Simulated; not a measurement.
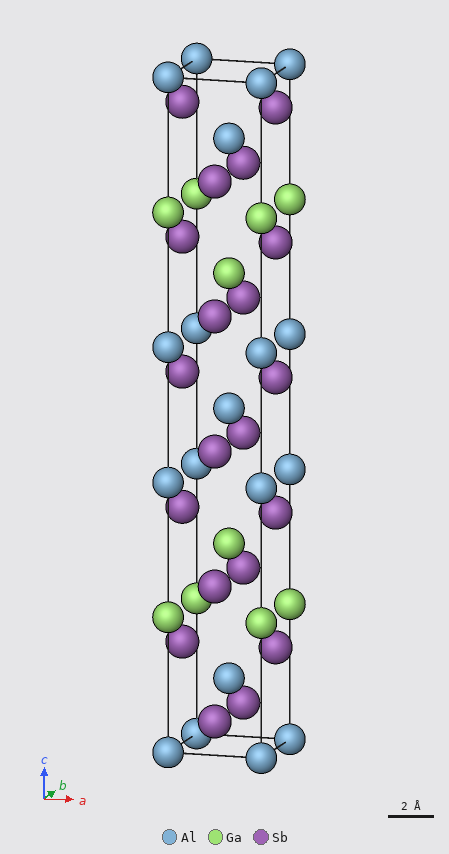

The structure above is drawn in spheres-only style and viewed slightly off an axis. Atoms at the boundary of the conventional unit cell (the box) are drawn once for each face, edge or corner they touch.

Al3Ga2Sb5, space group I-4m2 (No. 119), a = 4.399 Å, b = 4.399 Å, c = 31.097 Å, α = 90.00°, β = 90.00°, γ = 90.00°. It derives from a structure type filled with these elements by a generator (whether the compound takes this form wasn't checked). Earlier steps of the study, as a rule a relaxation of our own, may have changed the cell and positions, so they can lie some per cent off the listed ones. The program was used for an electronic-structure calculation on it.

This one geometry was computed with an electronic-structure code (DFT, plane waves, PAW) at three levels of theory: LDA, PBE and r2SCAN.

Which level gives the highest pressure at this volume, and what does that say about its equilibrium volume?

Highest: PBE (0.0 GPa), which points to the largest equilibrium volume. Lowest, with the smallest volume: LDA (-3.2 GPa). Levels within 0.5 GPa of each other can't be told apart.

How does the band gap change with the level of theory?

LDA: a gap of 0.38 eV, direct; PBE: a gap of 0.56 eV, direct; r2SCAN: a gap of 0.99 eV, direct.

Collect the results in a table.

| level | cutoff (eV) | k-mesh of the run's cell | gap (eV) | pressure (GPa) |
| --- | --- | --- | --- | --- |
| LDA | 420 | 12×12×12 | 0.38 | -3.2 |
| PBE | 420 | 12×12×12 | 0.56 | 0.0 |
| r2SCAN | 500 | 12×12×12 | 0.99 | -1.5 |

Gaps are taken on the k-mesh, the band path or extra points of each run.

Wall times with 10 atoms in the input: LDA single point, 11 min; PBE single point, 12 min; r2SCAN single point, 19 min. They ran on 4 threads of Arm Neoverse V1. Launch command: `dft run input.yaml --threads 4 --pin off --max-ram 8192MiB --backend cpu --events-out ev --progress --plain --runs-dir out`. Each time covers all that its run computed. The hosts were shared with other jobs. The program was a development build.
